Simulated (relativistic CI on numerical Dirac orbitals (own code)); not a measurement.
# Mo⁴⁺: relativistic CI calculation

System: Mo⁴⁺.
Method: Dirac-Coulomb-Breit CI, KLI orbitals optimised for each configuration, model QED (radiative potential, 1s self-energy scaled to tabulated hydrogen-like ionisation energies), valence Slater integrals scaled by 0.75, one configuration in a parametric crystal field (relativistic CI on numerical Dirac orbitals, in-house).

**The input**
```
atom Mo  Z=42  charge=4  electrons=38
nucleus A=98  rms_radius_fm=4.4091
hamiltonian dirac-coulomb  breit=on  qed=on  c_scale=1
orbitals kli  potential=per-configuration
slater_scale 0.75
correlation none
mixing on
configurations
  [Kr] 4d2
end
crystal_field D4h 10Dq=34650 Ds=1360 Dt=800
```

Hardware: 1 CPU thread, shared host.

The program writes its results to a structured record and prints no log; tables and figures of this report are taken from that record.

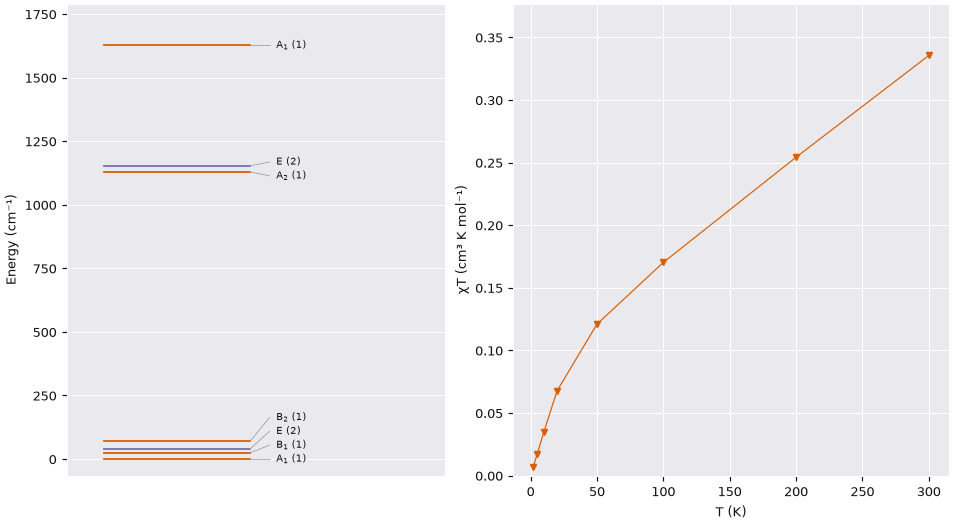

Mo⁴⁺ (4d²) in a field of D4h symmetry with 10Dq = 34,650, Ds = 1,360, Dt = 800 cm⁻¹. Labels give the double-group representation and, in brackets, the degeneracy; the lowest 7 of 35 levels are drawn. One open-shell configuration in a parametric field without covalency; powder susceptibility by Van Vleck's formula. The ground level is A₁, a singlet, with total spin S = 1.00 (from expectation values). The next level lies at 24 cm⁻¹ (B₁). The field lowers the ground state by 21,200 cm⁻¹ against the free ion. χT is 0.00692 cm³ K mol⁻¹ at 2 K, 0.121 at 50 K and 0.336 at 300 K, an effective moment of 1.64 μB at room temperature.

**Results in brief**

| quantity | value |
| --- | --- |
| outcome | converged |
| levels computed | 35 |
